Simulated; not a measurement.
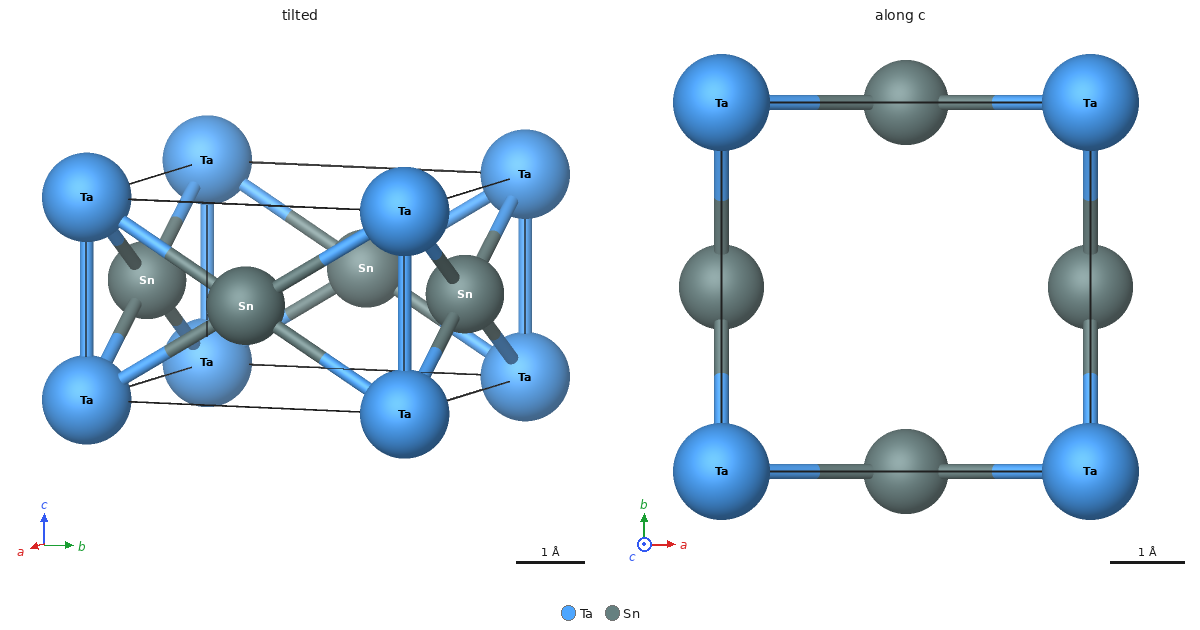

A ball-and-stick rendering, viewed slightly off an axis and along the c axis. Lines trace the edges of the conventional unit cell. Cell: a = 5.03 Å, b = 5.03 Å, c = 3.02 Å, α = 90.00°, β = 90.00°, γ = 90.00°.

The structure comes from a random cell made by a generator, so it need not be a real form of the compound. Earlier steps of the study, as a rule a relaxation of our own, may have changed the cell and positions, so they can lie some per cent off the listed ones. The program was used for an electronic-structure calculation on it.

What structure is drawn here?

Answer. The solid is TaSn2. It is primitive tetragonal, space group P4/mmm (No. 123). One cell contains 1 Ta, 2 Sn, 3 atoms in all. The neighbours of Ta are eight Sn and two Ta (about 2.9 Å to Sn, 3.0 Å to Ta). Each Sn has four Ta and two Sn (about 2.9 Å to Ta, 3.0 Å to Sn). The bonds build a three-dimensional framework.

Level of theory and settings: DFT PBE, scalar-relativistic, plane waves, PAW, a basis cut at 420 eV, a 10×10×16 mesh of k-points, Gaussian smearing of 0.1 eV, no spin polarisation.

Metal or not?

Answer. A metal: bands cross the Fermi level.

Predict the Bader charges.

Answer. Ta +0.50 e; Sn -0.25 e.

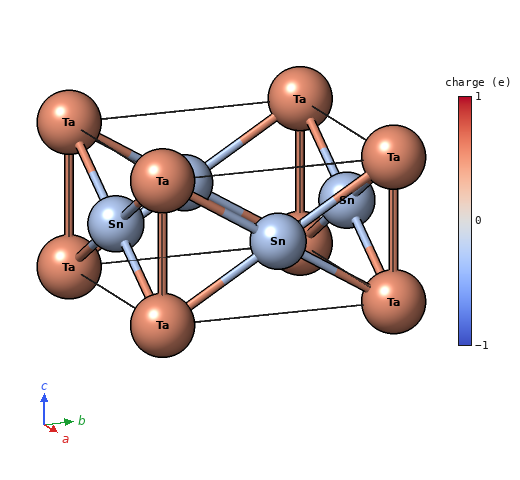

The atoms coloured by those charges. The run's cell of 3 atoms is drawn.

Has the structure come to rest?

Answer. Yes. All forces vanish to within 0.01 eV/Å. The pressure is 0.0 GPa, close to zero.

The PBE single point behind this (3 atoms in its input) took 43 s of wall time on one thread of Intel Xeon Platinum 8488C (Sapphire Rapids), with a peak memory of 0.74 GiB. The command was `dft run input.yaml --threads 1 --pin off --max-ram 2560MiB --backend cpu --events-out ev --progress --plain --runs-dir out`. The host was shared, so the time is rough. The program was a development build.
